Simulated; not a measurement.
# A look at 50SiO₂–20Al₂O₃–15Li₂O–15ZnO (mol %) glass

A 50SiO₂–20Al₂O₃–15Li₂O–15ZnO (mol %) glass at 2.97 g/cm³. 65 atoms were held at 4000 K as a melt, then quenched to 300 K at 20 K/ps, with the pair potential of Pedone and co-workers (2006). After that the atoms were relaxed with LDA in the fixed cell. The frame is the periodic cell; solids at its faces reach over the edge.

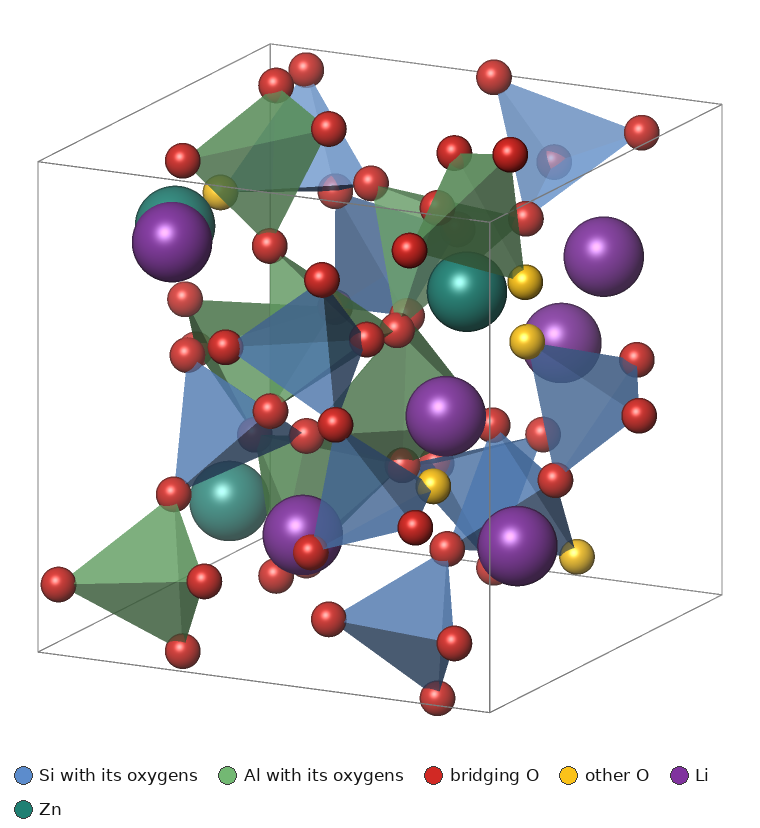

Each solid has a Si or Al atom inside and that atom's oxygens at its corners. 33 of the 38 oxygens (red) bridge: they belong to two or more such atoms. The other 5 (yellow) don't. Of the 38 pairs of neighbouring polyhedra, 37 share a corner and 1 an edge.

Values given without a source come from calculations.

Measured cost: 55 s on 4 threads of Arm Neoverse V1, shared host (relaxation of atoms, LDA, Li6Al8Zn3Si10O38, 65 atoms, k-mesh 1×1×1, cutoff 420 eV).
